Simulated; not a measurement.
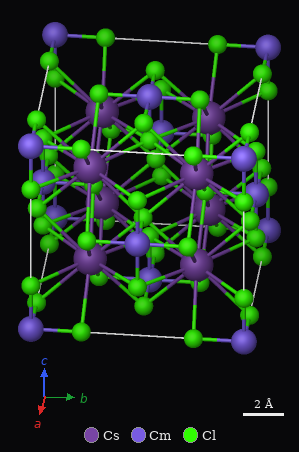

Starting structure of a crystal of Cs2CmCl6 (built on the K2PtCl6 type) (coarse preliminary run). The picture is a ball-and-stick view of the conventional cell (4 times the calculation's cell), seen from a free direction. Lengths and directions refer to the drawn axes.

Case: volume 36.229 Å^3/atom.

Method: DFT PBE, scalar-relativistic, plane waves, PAW.

Input file:
```yaml
crystal:
  lattice:
    - [0.0, 5.4629200667, 5.4629200667]
    - [5.4629200667, 0.0, 5.4629200667]
    - [5.4629200667, 5.4629200667, 0.0]
  atoms:
    - { symbol: Cs, position: [0.25, 0.25, 0.25] }
    - { symbol: Cs, position: [0.75, 0.75, 0.75] }
    - { symbol: Cm, position: [0.0, 0.0, 0.0], spin: 6.74 }
    - { symbol: Cl, position: [0.7631529167, 0.2368470833, 0.2368470833] }
    - { symbol: Cl, position: [0.2368470833, 0.7631529167, 0.7631529167] }
    - { symbol: Cl, position: [0.2368470833, 0.7631529167, 0.2368470833] }
    - { symbol: Cl, position: [0.7631529167, 0.2368470833, 0.7631529167] }
    - { symbol: Cl, position: [0.2368470833, 0.2368470833, 0.7631529167] }
    - { symbol: Cl, position: [0.7631529167, 0.7631529167, 0.2368470833] }
basis:
  ecutwfc: 420
  ecutrho_ratio: 4
kpoints:
  mp_grid: { grid: [4, 4, 4] }
hamiltonian:
  xc: pbe
scf:
  occupations: { method: gaussian, width: 0.05 }
output:
  forces: true
  stress: true
  eigenvalues: true
  populations: true
magnetization:
  spin_polarized: true
relax:
  f_tol: 0.04
  max_steps: 40
```

> What does the optimiser find from here?

After 2 geometry steps the energy has fallen by 41.0 meV per cell of the calculation. The largest force component goes from 0.35 to 0.0057 eV/Å. The largest moves, 0.041 Å, are those of Cl4, Cl5, Cl6, Cl7, Cl8 and Cl9. Cl7 goes along −b. Cs and Cm stay in place. The cell doesn't change. Some distances before and after: Cm3–Cl4 2.588 → 2.629 Å. The space group stays Fm-3m (No. 225). The run may lie on a higher electronic state than the lowest, so the end point isn't shown to be the ground-state structure. The run took roughly 3 core-minutes on a shared host.

Final geometry:

```xyz
9
Lattice="0.0000 5.4629 5.4629 5.4629 0.0000 5.4629 5.4629 5.4629 0.0000" Properties=species:S:1:pos:R:3 pbc="T T T"
Cs    2.7315    2.7315    2.7315
Cs    8.1944    8.1944    8.1944
Cm    5.4629    5.4629    0.0000
Cl    2.6286    5.4629    5.4629
Cl    8.2973    5.4629    5.4629
Cl    5.4629    2.6286    5.4629
Cl    5.4629    8.2973    5.4629
Cl    5.4629    5.4629    2.6286
Cl    5.4629    5.4629    8.2973
```
